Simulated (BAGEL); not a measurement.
# CH6NOSi (SMILES [CH2]O[SiH2]N) at UHF/6-31G(d) (density fitting with qzvpp-jkfit, spherical functions)

Aim: the vertical ionisation energy of CH6NOSi at UHF/6-31G* (density fitting with qzvpp-jkfit, spherical functions), from 2 runs. 

The calculation is run with BAGEL 1.2.2.

### Step 1. The structure to begin with

The species is CH6NOSi (10 atoms), meant as a doublet with charge 0. As SMILES, `[CH2]O[SiH2]N`. The shape is that of a GFN2-xTB optimisation. This is one conformer, not always the lowest.

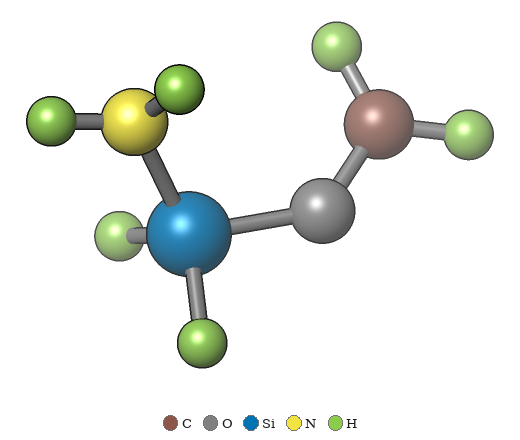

Viewed from a chosen angle; carbon brown, oxygen grey, silicon blue, nitrogen yellow, hydrogen green.

### Step 2. The energy at UHF/6-31G(d) (density fitting with qzvpp-jkfit, spherical functions)

File hf.json:

```json
{ "bagel": [

{
  "title": "molecule",
  "basis": "6-31gs.json",
  "df_basis": "qzvpp-jkfit",
  "angstrom": "true",
  "geometry": [
    { "atom": "C", "xyz": [   -1.159390,    1.088650,   -1.087210 ] },
    { "atom": "O", "xyz": [   -0.270910,    0.096880,   -1.130170 ] },
    { "atom": "Si", "xyz": [    0.313700,   -0.940480,   -0.014590 ] },
    { "atom": "N", "xyz": [    0.868190,   -0.051010,    1.356220 ] },
    { "atom": "H", "xyz": [   -1.371110,    1.584860,   -2.013580 ] },
    { "atom": "H", "xyz": [   -1.583770,    1.406050,   -0.155220 ] },
    { "atom": "H", "xyz": [    1.292590,   -1.604970,   -0.867990 ] },
    { "atom": "H", "xyz": [   -0.715680,   -1.818050,    0.542460 ] },
    { "atom": "H", "xyz": [    1.410540,    0.787470,    1.212040 ] },
    { "atom": "H", "xyz": [    1.215850,   -0.549380,    2.158030 ] }
  ]
},
{ "title": "uhf", "nopen": 1 },
{ "title": "print", "file": "orbitals.molden", "orbitals": "true" }

]}
```

The basis set 6-31G* is read from a file made from the Basis Set Exchange's data (not shown).

Run with:

```console
$ BAGEL_NUM_THREADS=1 BAGEL hf.json > hf.out
```

Log:

```text
* using 1 threads per process

  ===============================================================
  ===============================================================

  *** Geometry ***

  { "atom" : "C", "xyz" : [     -2.190930,      2.057250,     -2.054529 ] },
  { "atom" : "O", "xyz" : [     -0.511946,      0.183077,     -2.135712 ] },
  { "atom" : "Si", "xyz" : [      0.592807,     -1.777250,     -0.027571 ] },
  { "atom" : "N", "xyz" : [      1.640641,     -0.096395,      2.562884 ] },
  { "atom" : "H", "xyz" : [     -2.591022,      2.994951,     -3.805115 ] },
  { "atom" : "H", "xyz" : [     -2.992892,      2.657049,     -0.293323 ] },
  { "atom" : "H", "xyz" : [      2.442641,     -3.032954,     -1.640263 ] },
  { "atom" : "H", "xyz" : [     -1.352439,     -3.435617,      1.025101 ] },
  { "atom" : "H", "xyz" : [      2.665534,      1.488103,      2.290424 ] },
  { "atom" : "H", "xyz" : [      2.297624,     -1.038178,      4.078086 ] },

  Number of auxiliary basis functions:      465

  Since a DF basis is specified, we compute 2- and 3-index integrals:
    o Being stored without compression. Storage requirement is 0.019 GB

  Number of basis functions:       72
  Number of electrons      :       41

    * METHOD: MOLECULE                             0.20

  *** Open-shell HF ***

  === Nuclear Repulsion ===
   174.2075779454

      * DIIS with orbital gradients will be used.

  === UHF iteration (6-31gs.json) ===
      0       -459.35504060          0.04698293           0.11
      1       -459.51604966          0.02707164           0.10
      2       -459.56086281          0.01635853           0.10
      3       -459.58559886          0.00105799           0.10
      4       -459.58595354          0.00050080           0.10
      5       -459.58602860          0.00013337           0.11
      6       -459.58606475          0.00006212           0.11
      7       -459.58607415          0.00002349           0.11
      8       -459.58607602          0.00000493           0.11
      9       -459.58607628          0.00000217           0.11
     10       -459.58607632          0.00000117           0.11
     11       -459.58607634          0.00000052           0.11
     12       -459.58607634          0.00000021           0.11
     13       -459.58607634          0.00000008           0.11
     14       -459.58607634          0.00000004           0.11
     15       -459.58607634          0.00000002           0.11
     16       -459.58607634          0.00000001           0.11
    * SCF iteration converged.

    * S^2 (UHF) is 0.7623

    * Permanent dipole moment:
           (   -0.372639,    -0.111706,    -0.563007) a.u.

    * METHOD: UHF                                  1.95

    * METHOD: PRINT                                0.01

  ===============================================================
```

Run time: 2.3 s. Hardware: 1 thread of Arm Neoverse V2, shared host; peak memory 0.099 GiB.

### Step 3. The singlet cation at the same level

File calc.json:

```json
{ "bagel" : [

{
  "title" : "molecule",
  "basis" : "6-31gs.json",
  "df_basis" : "qzvpp-jkfit",
  "angstrom" : true,
  "geometry" : [
    { "atom" : "C", "xyz" : [      -1.159390,       1.088650,      -1.087210 ] },
    { "atom" : "O", "xyz" : [      -0.270910,       0.096880,      -1.130170 ] },
    { "atom" : "Si", "xyz" : [       0.313700,      -0.940480,      -0.014590 ] },
    { "atom" : "N", "xyz" : [       0.868190,      -0.051010,       1.356220 ] },
    { "atom" : "H", "xyz" : [      -1.371110,       1.584860,      -2.013580 ] },
    { "atom" : "H", "xyz" : [      -1.583770,       1.406050,      -0.155220 ] },
    { "atom" : "H", "xyz" : [       1.292590,      -1.604970,      -0.867990 ] },
    { "atom" : "H", "xyz" : [      -0.715680,      -1.818050,       0.542460 ] },
    { "atom" : "H", "xyz" : [       1.410540,       0.787470,       1.212040 ] },
    { "atom" : "H", "xyz" : [       1.215850,      -0.549380,       2.158030 ] }
  ]
},

{ "title" : "hf", "charge" : 1 },

{ "title" : "print", "file" : "orbitals.molden", "orbitals" : true }

]}
```

The basis set 6-31G* is read from a file made from the Basis Set Exchange's data (not shown).

Run with:

```console
$ BAGEL_NUM_THREADS=1 BAGEL calc.json > calc.out
```

Log:

```text
* using 1 threads per process

  ===============================================================
  ===============================================================

  *** Geometry ***

  { "atom" : "C", "xyz" : [     -2.190930,      2.057250,     -2.054529 ] },
  { "atom" : "O", "xyz" : [     -0.511946,      0.183077,     -2.135712 ] },
  { "atom" : "Si", "xyz" : [      0.592807,     -1.777250,     -0.027571 ] },
  { "atom" : "N", "xyz" : [      1.640641,     -0.096395,      2.562884 ] },
  { "atom" : "H", "xyz" : [     -2.591022,      2.994951,     -3.805115 ] },
  { "atom" : "H", "xyz" : [     -2.992892,      2.657049,     -0.293323 ] },
  { "atom" : "H", "xyz" : [      2.442641,     -3.032954,     -1.640263 ] },
  { "atom" : "H", "xyz" : [     -1.352439,     -3.435617,      1.025101 ] },
  { "atom" : "H", "xyz" : [      2.665534,      1.488103,      2.290424 ] },
  { "atom" : "H", "xyz" : [      2.297624,     -1.038178,      4.078086 ] },

  Number of auxiliary basis functions:      465

  Since a DF basis is specified, we compute 2- and 3-index integrals:
    o Being stored without compression. Storage requirement is 0.019 GB

  Number of basis functions:       72
  Number of electrons      :       41

    * METHOD: MOLECULE                             0.21

  *** RHF ***

  === Nuclear Repulsion ===
   174.2075779454

      * DIIS with orbital gradients will be used.

  === RHF iteration (6-31gs.json) ===
      0       -459.09214049          0.02416404           0.05
      1       -459.24982751          0.01520464           0.05
      2       -459.32750708          0.00219300           0.05
      3       -459.32927953          0.00091968           0.05
      4       -459.32959745          0.00012829           0.05
      5       -459.32960575          0.00002891           0.05
      6       -459.32960644          0.00001031           0.05
      7       -459.32960655          0.00000314           0.05
      8       -459.32960656          0.00000167           0.05
      9       -459.32960656          0.00000065           0.05
     10       -459.32960656          0.00000030           0.05
     11       -459.32960656          0.00000011           0.05
     12       -459.32960656          0.00000003           0.05
     13       -459.32960656          0.00000001           0.05
    * SCF iteration converged.

    * Permanent dipole moment:
           (    1.252452,    -1.670853,     0.784946) a.u.

    * METHOD: HF                                   0.86

    * METHOD: PRINT                                0.01

  ===============================================================
```

It took 1.2 s on 1 thread of Arm Neoverse V2, shared host; peak memory 0.099 GiB.

### Step 4. Summary of results

At UHF/6-31G* (density fitting with qzvpp-jkfit, spherical functions):

| quantity | value |
| --- | --- |
| doublet CH6NOSi: total energy | -459.58608 Eh |
| doublet CH6NOSi: dipole moment | 1.74 D |
| doublet CH6NOSi: ⟨S²⟩ | 0.762 |
| singlet cation: total energy | -459.32961 Eh |
| singlet cation: HOMO energy | -15.50 eV |
| singlet cation: LUMO energy | -5.41 eV |
| singlet cation: HOMO–LUMO gap | 10.09 eV |
| vertical ionisation energy (to the singlet cation) | 6.979 eV |

What this shows: Removing an electron at fixed nuclei costs 6.98 eV (161 kcal/mol). Only the singlet of the ionised species was computed; a triplet could lie lower.
